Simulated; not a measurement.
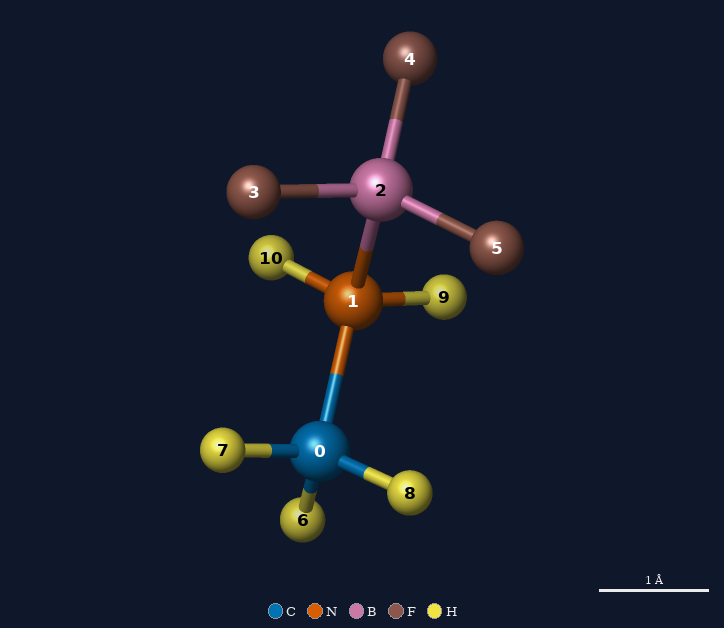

The picture shows the input geometry. Atoms are numbered from 0, in the order of the input.

Input file:

```yaml
crystal:
  periodic: [false, false, false]
  atoms:
    - {symbol: C, position_ang: [0.008321, -0.939948, 0.923173]}
    - {symbol: N, position_ang: [0.546738, -0.199324, -0.228709]}
    - {symbol: B, position_ang: [-0.405425, 1.062067, -0.730806]}
    - {symbol: F, position_ang: [-1.600501, 0.487242, -1.079514]}
    - {symbol: F, position_ang: [0.285062, 1.593304, -1.790702]}
    - {symbol: F, position_ang: [-0.487196, 1.898142, 0.352915]}
    - {symbol: H, position_ang: [0.669101, -1.757080, 1.213440]}
    - {symbol: H, position_ang: [-0.970149, -1.330508, 0.651398]}
    - {symbol: H, position_ang: [-0.110526, -0.244540, 1.751462]}
    - {symbol: H, position_ang: [1.461563, 0.188017, -0.013526]}
    - {symbol: H, position_ang: [0.668410, -0.814472, -1.028733]}
basis:
  gaussian: {orbitals: "6-31G*"}
hamiltonian: {xc: {name: PBE}, dispersion: d3bjatm}
md: {timestep: 0.5 fs, n_steps: 50, ensemble: nvt_nose_hoover, temperature: 1500, initial_velocities: maxwell_boltzmann, seed: 635}
```

It was started with:

```sh
dft run in.yaml --threads 4 --pin off --events-out ev --progress --plain --max-ram 10444MiB
```

Result (its end):

```
mean field -11427.42817652 eV, -419.9502396982 hartree, gradient 3.9e-5 eV, S^2 0.000000; 1 other end points of the search recorded, 0 dependent functions left out
the calculation of the forces begins
reference -11427.42819813 eV, -419.9502404924 hartree; 25, 25 occupied and 75, 75 virtual orbitals, 1096 factors
md step    50: t =    25.00 fs  T =   686.7 K  F+E_penalty+E_count = -11427.60797459 eV  E_kin = 0.798887 eV  conserved = -11426.83029505 eV  (29 SCF iters, 3 dispersion substeps)
Total energy: -11427.60799620 eV, -419.9568479495 hartree
Atom 0 at     0.011108    -1.119216     1.017345 Å, force    -2.048919     0.119375    -2.473967 eV/Å
Atom 1 at     0.693711    -0.224688    -0.029223 Å, force     0.966835    -0.036036    -1.206916 eV/Å
Atom 2 at    -0.512102     1.164262    -0.779227 Å, force     1.501579    -0.424981    -1.514319 eV/Å
Atom 3 at    -1.664252     0.569029    -1.189092 Å, force    -0.093875    -0.033270     1.081815 eV/Å
Atom 4 at     0.177074     1.621439    -1.928640 Å, force    -0.139350    -0.228402     1.658617 eV/Å
Atom 5 at    -0.377529     1.875641     0.388538 Å, force    -0.801345     0.315380    -0.472654 eV/Å
Atom 6 at     0.674929    -1.867538     1.475063 Å, force     0.011430     0.310116     0.287297 eV/Å
Atom 7 at    -0.915608    -1.730366     0.460737 Å, force     2.397561     1.525687     1.112810 eV/Å
Atom 8 at    -0.512861    -0.379524     1.680772 Å, force     0.661119    -0.758944    -0.003777 eV/Å
Atom 9 at     1.399817     0.464215     0.348006 Å, force    -0.991088    -0.798695     0.423508 eV/Å
Atom 10 at     1.310541    -0.700452    -0.771718 Å, force    -1.463947     0.009770     1.107584 eV/Å
Dipole moment:     0.548523    -0.694990     0.498955 e Å
```

Self-consistency was reached.

Run time: a run of the calculation behind this (11 atoms in its input) took 49 s (wall time) on 4 threads of Arm Neoverse V1. The host was shared with other jobs. The program was a development build.
